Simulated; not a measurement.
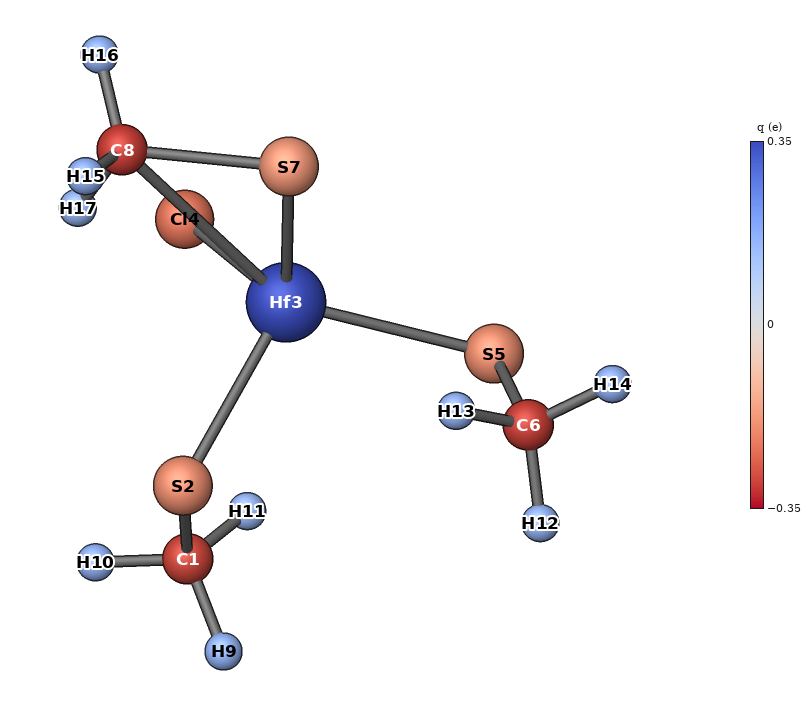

Atoms are coloured by their Mulliken charges. Charge 0, singlet. The geometry was computed by an optimisation with PBE0-D4/def2-TZVP. No frequency run is at hand to confirm it as a minimum. Properties computed with RKS ωB97M-V/def2-TZVPP, core potentials on Hf.

List the Mulliken charges.

```json
{"atom": "C1", "value (e)": "−0.29"}
{"atom": "S2", "value (e)": "−0.18"}
{"atom": "Hf3", "value (e)": "0.34"}
{"atom": "Cl4", "value (e)": "−0.22"}
{"atom": "S5", "value (e)": "−0.19"}
{"atom": "C6", "value (e)": "−0.30"}
{"atom": "S7", "value (e)": "−0.17"}
{"atom": "C8", "value (e)": "−0.30"}
{"atom": "H9", "value (e)": "0.15"}
{"atom": "H10", "value (e)": "0.15"}
{"atom": "H11", "value (e)": "0.14"}
{"atom": "H12", "value (e)": "0.14"}
{"atom": "H13", "value (e)": "0.14"}
{"atom": "H14", "value (e)": "0.15"}
{"atom": "H15", "value (e)": "0.15"}
{"atom": "H16", "value (e)": "0.15"}
{"atom": "H17", "value (e)": "0.14"}
```

Mulliken values depend strongly on the basis set and can even reverse the polarity of a bond.

Cost: the wB97M-V/def2-TZVPP single point behind this (17 atoms in its input) took 7.5 s of wall time on one NVIDIA H100 GPU, with 4 threads of AMD EPYC 7R13. The host and GPU were shared, so the time is rough. The program was a development build.
